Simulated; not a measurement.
**CH₆F₂N (charge +1): geometry relaxation (part 2 of 2)**

Continued. System: CH₆F₂N, charge +1. Method: RKS revPBE-D4/STO-3G. It belongs to a series of runs on one base structure; here: start relaxed.

### Trajectory as extended XYZ, continued
```
10
Properties=species:S:1:pos:R:3:forces:R:3 step=7 energy=-7940.39462
N     0.0471    0.0556   -1.5326   -0.0717   0.0514   0.0189
H     0.5064   -0.3851   -0.5348    0.0205  -0.0048   0.0823
H     0.7211    0.6766   -2.0687   -0.0040   0.0099   0.0054
H    -0.7803    0.6455   -1.2010    0.0395  -0.0059  -0.1560
H    -0.3094   -0.6937   -2.1944   -0.0144  -0.0123  -0.0097
F    -1.0356    0.6440    0.8512    0.0687  -0.0605   0.0628
C    -0.0673   -0.0327    1.5960   -0.0827   0.0645   0.0065
F     0.8391   -0.7489    0.6366    0.0038  -0.0163   0.0035
H     0.5943    0.6758    2.1878    0.0206  -0.0100  -0.0053
H    -0.5152   -0.8370    2.2601    0.0197  -0.0161  -0.0084
10
Properties=species:S:1:pos:R:3:forces:R:3 step=8 energy=-7940.41874
N     0.0398    0.0701   -1.5639   -0.4908   0.1742   0.3856
H     0.4449   -0.3483   -0.5018   -0.1218   0.1676  -0.2027
H     0.7667    0.6406   -2.0839    0.0335   0.1256  -0.0071
H    -0.8243    0.6932   -1.3855    0.6049  -0.3391  -0.2128
H    -0.2613   -0.7130   -2.2125   -0.0420  -0.0902  -0.0426
F    -1.0571    0.6346    0.9548   -0.1543   0.0838  -0.0952
C    -0.0675   -0.0385    1.6457    0.1228  -0.0279   0.0047
F     0.8057   -0.7344    0.6301   -0.0117  -0.0361  -0.0400
H     0.6244    0.6577    2.2100    0.0820   0.0599   0.1049
H    -0.4712   -0.8621    2.3071   -0.0226  -0.1178   0.1052
10
Properties=species:S:1:pos:R:3:forces:R:3 step=9 energy=-7940.42501
N     0.0388    0.0715   -1.5744   -0.5326   0.2103   0.3096
H     0.4212   -0.3349   -0.4951   -0.1292   0.1943  -0.3275
H     0.7808    0.6313   -2.0859    0.0160   0.1170   0.0099
H    -0.8290    0.7002   -1.4380    0.6239  -0.3581  -0.1857
H    -0.2447   -0.7214   -2.2201   -0.0411  -0.0715  -0.0192
F    -1.0690    0.6371    0.9924   -0.1208   0.0633  -0.0760
C    -0.0668   -0.0395    1.6602    0.0932  -0.0091  -0.0022
F     0.7881   -0.7246    0.6190    0.0317  -0.0868   0.1421
H     0.6355    0.6515    2.2195    0.0763   0.0512   0.0740
H    -0.4547   -0.8710    2.3224   -0.0174  -0.1105   0.0750
10
Properties=species:S:1:pos:R:3:forces:R:3 step=10 energy=-7940.44178
N     0.0342    0.0663   -1.6074   -0.0763   0.1420  -0.2448
H     0.3103   -0.3352   -0.5185    0.0222  -0.0728   0.1442
H     0.7878    0.7160   -1.9811    0.0334  -0.0480  -0.0285
H    -0.8715    0.6226   -1.6008   -0.0355  -0.0291   0.0160
H    -0.0846   -0.7208   -2.3150    0.0426   0.0497   0.1154
F    -1.0956    0.6760    1.1192    0.0692  -0.0365  -0.0088
C    -0.0558   -0.0321    1.6985   -0.0351  -0.0428   0.1147
F     0.6400   -0.7945    0.6037    0.0303  -0.0211  -0.0568
H     0.7338    0.6316    2.1733    0.0249   0.0794  -0.0600
H    -0.3985   -0.8298    2.4282   -0.0757  -0.0208   0.0087
10
Properties=species:S:1:pos:R:3:forces:R:3 step=11 energy=-7940.44413
N     0.0443    0.0783   -1.6017   -0.0567   0.0934  -0.1710
H     0.3040   -0.3452   -0.5120    0.0000  -0.0343   0.0627
H     0.8129    0.7128   -1.9703    0.0248  -0.0265  -0.0095
H    -0.8530    0.6486   -1.5986   -0.0110  -0.0233   0.0071
H    -0.0830   -0.7047   -2.3109    0.0208   0.0309   0.0678
F    -1.1352    0.6339    1.1352   -0.0443   0.0183  -0.0668
C    -0.0641   -0.0356    1.6941    0.0617  -0.1008   0.0665
F     0.5977   -0.8335    0.6011    0.0190  -0.0349  -0.0525
H     0.7359    0.6570    2.0997    0.0688   0.1200   0.0175
H    -0.3593   -0.8117    2.4635   -0.0831  -0.0426   0.0782
10
Properties=species:S:1:pos:R:3:forces:R:3 step=12 energy=-7940.44682
N     0.0451    0.0877   -1.6015    0.0027   0.0004  -0.0148
H     0.3006   -0.3425   -0.5089   -0.0006   0.0039   0.0061
H     0.8267    0.7024   -1.9763   -0.0062  -0.0030   0.0006
H    -0.8446    0.6692   -1.6001    0.0052  -0.0004  -0.0014
H    -0.0940   -0.7011   -2.3000   -0.0023   0.0069   0.0043
F    -1.1441    0.6106    1.1296    0.0353  -0.0253   0.0094
C    -0.0622   -0.0430    1.6958   -0.0555   0.0447  -0.0262
F     0.5943   -0.8436    0.6008    0.0106  -0.0246  -0.0261
H     0.7332    0.6700    2.0829    0.0117   0.0128   0.0175
H    -0.3550   -0.8098    2.4778   -0.0009  -0.0154   0.0307
10
Properties=species:S:1:pos:R:3:forces:R:3 step=13 energy=-7940.44710
N     0.0489    0.0901   -1.6000    0.0067  -0.0109  -0.0029
H     0.3026   -0.3451   -0.5085    0.0003   0.0046   0.0060
H     0.8396    0.6884   -1.9808    0.0141   0.0077  -0.0028
H    -0.8280    0.6899   -1.5924   -0.0179   0.0110  -0.0015
H    -0.1116   -0.6951   -2.2974   -0.0049  -0.0054  -0.0024
F    -1.1601    0.5885    1.1307   -0.0024  -0.0012  -0.0060
C    -0.0658   -0.0442    1.6938   -0.0128   0.0102  -0.0039
F     0.5911   -0.8485    0.6010    0.0088  -0.0169  -0.0179
H     0.7237    0.6830    2.0670    0.0106   0.0122   0.0103
H    -0.3403   -0.8069    2.4867   -0.0025  -0.0112   0.0213
10
Properties=species:S:1:pos:R:3:forces:R:3 step=14 energy=-7940.44342 accepted=F
N     0.0650    0.1040   -1.5947   -0.0028   0.0506  -0.0195
H     0.2882   -0.3610   -0.5034   -0.0168   0.0004  -0.0435
H     0.8861    0.6735   -1.9634   -0.0927  -0.0563   0.0462
H    -0.7907    0.7393   -1.5939    0.1097  -0.0736  -0.0003
H    -0.1187   -0.6700   -2.3009    0.0015   0.0460   0.0160
F    -1.2289    0.5184    1.1641    0.1168  -0.0449   0.0808
C    -0.0790   -0.0479    1.6892    0.1369  -0.0472   0.0787
F     0.5270   -0.9023    0.5967   -0.0538   0.0988   0.0636
H     0.7208    0.7249    1.9612   -0.2174  -0.1580  -0.0407
H    -0.2697   -0.7790    2.5450    0.0187   0.1840  -0.1814
10
Properties=species:S:1:pos:R:3:forces:R:3 step=15 energy=-7940.44718
N     0.0511    0.0915   -1.6020   -0.0009   0.0019  -0.0050
H     0.2997   -0.3447   -0.5097   -0.0017   0.0042   0.0137
H     0.8485    0.6812   -1.9830    0.0061   0.0012  -0.0007
H    -0.8200    0.7002   -1.5971   -0.0050   0.0026   0.0002
H    -0.1167   -0.6935   -2.2981   -0.0024  -0.0027  -0.0017
F    -1.1689    0.5812    1.1399   -0.0001  -0.0019  -0.0077
C    -0.0674   -0.0450    1.6959   -0.0060   0.0020  -0.0134
F     0.5837   -0.8511    0.5997    0.0023  -0.0054  -0.0016
H     0.7219    0.6867    2.0607    0.0097   0.0089   0.0027
H    -0.3318   -0.8063    2.4938   -0.0021  -0.0107   0.0135
10
Properties=species:S:1:pos:R:3:forces:R:3 step=16 energy=-7940.44728
N     0.0559    0.0953   -1.6005   -0.0161   0.0159  -0.0354
H     0.3023   -0.3446   -0.5090    0.0033  -0.0021   0.0117
H     0.8726    0.6503   -1.9951   -0.0272  -0.0220   0.0074
H    -0.7899    0.7402   -1.5868    0.0303  -0.0258  -0.0033
H    -0.1542   -0.6864   -2.2906    0.0108   0.0356   0.0290
F    -1.1925    0.5454    1.1394    0.0089  -0.0015   0.0077
C    -0.0720   -0.0484    1.6939   -0.0078  -0.0013   0.0074
F     0.5861   -0.8524    0.6003    0.0025   0.0024   0.0065
H     0.7034    0.7064    2.0441   -0.0068  -0.0083  -0.0140
H    -0.3115   -0.8060    2.5044    0.0022   0.0072  -0.0171
10
Properties=species:S:1:pos:R:3:forces:R:3 step=17 energy=-7940.44737
N     0.0556    0.0955   -1.5996   -0.0035   0.0067  -0.0036
H     0.3033   -0.3443   -0.5080    0.0019  -0.0022   0.0050
H     0.8693    0.6536   -1.9942   -0.0041  -0.0039   0.0018
H    -0.7928    0.7359   -1.5866    0.0063  -0.0043   0.0001
H    -0.1504   -0.6864   -2.2891    0.0008   0.0019   0.0017
F    -1.1907    0.5478    1.1382   -0.0013   0.0002   0.0005
C    -0.0720   -0.0482    1.6932    0.0045  -0.0006   0.0082
F     0.5864   -0.8532    0.6005   -0.0008   0.0014  -0.0031
H     0.7049    0.7050    2.0428   -0.0056  -0.0049  -0.0029
H    -0.3134   -0.8057    2.5028    0.0018   0.0057  -0.0077
```

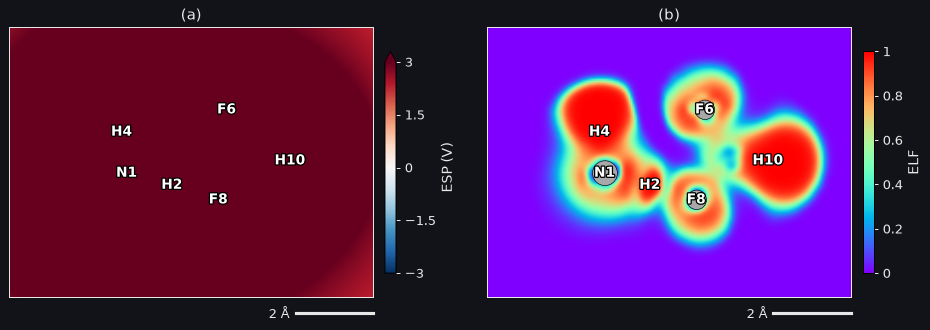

*(a) molecular electrostatic potential; (b) ELF on the plane of atoms H2, N1 and H4. Grey discs, where drawn, cover atomic cores.*

The plane passes through N, H and F nuclei. The potential has no marked negative region in this plane.

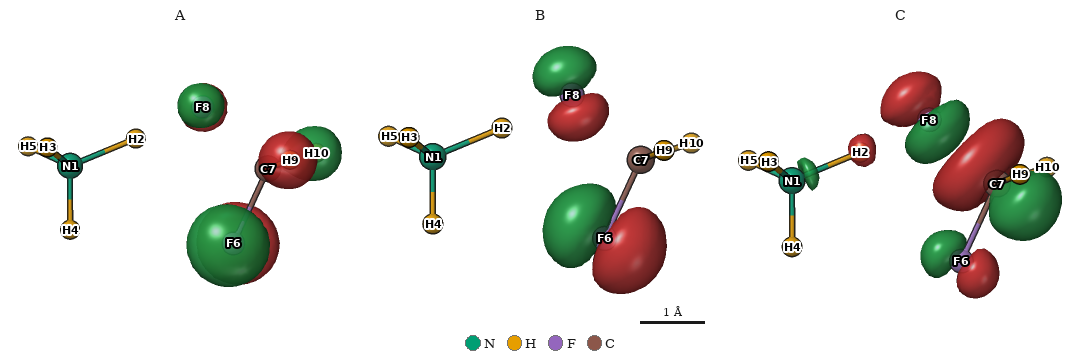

*Three frontier orbitals at ±0.2 Å⁻³ᐟ² (green and red are the two phases).*

B is the HOMO−1 (−10.50 eV). A is the HOMO (−9.66 eV). C is the LUMO (−1.92 eV). It lies mainly on C7 (45 %), F8 (35 %) and F6 (10 %). The HOMO–LUMO gap is 7.74 eV between the orbital energies.

The run was set up as follows.

### Input
```yaml
crystal:
  periodic: [false, false, false]
  atoms:
    - { symbol: "N", position_ang: [0.0258, 0.0287, -1.7139] }
    - { symbol: H, position_ang: [0.5665, -0.499, -1.008] }
    - { symbol: H, position_ang: [0.583, 0.8232, -2.049] }
    - { symbol: H, position_ang: [-0.8344, 0.3811, -1.2681] }
    - { symbol: H, position_ang: [-0.2107, -0.5854, -2.5007] }
    - { symbol: F, position_ang: [-0.8325, 0.6713, 0.968] }
    - { symbol: C, position_ang: [-0.0253, -0.0268, 1.8046] }
    - { symbol: F, position_ang: [0.7426, -0.7735, 0.9687] }
    - { symbol: H, position_ang: [0.6133, 0.6662, 2.3604] }
    - { symbol: H, position_ang: [-0.6281, -0.6858, 2.4381] }
total_charge: 1
basis:
  gaussian: { orbitals: STO-3G }
hamiltonian:
  xc: revpbe
  dispersion: d4
relax:
  f_tol: 0.02
  max_steps: 40
scf:
  lower_state_search: "off"
output:
  orbitals: {}
```

Run as:
```bash
dft run input.yaml --threads 1 --pin off --max-ram 2048MiB --backend cpu --events-out ev --progress --plain --runs-dir out
```

### Key numbers

- outcome: converged
- total energy: −7940.4474 eV
- mean-field energy: −7940.1380 eV
- largest force (length of the vector) at the end: 0.010 eV/Å
- hardware: 1 thread of Arm Neoverse V1, 24 GiB of memory available, shared host
- wall time: 21 s
- peak memory: 0.11 GiB
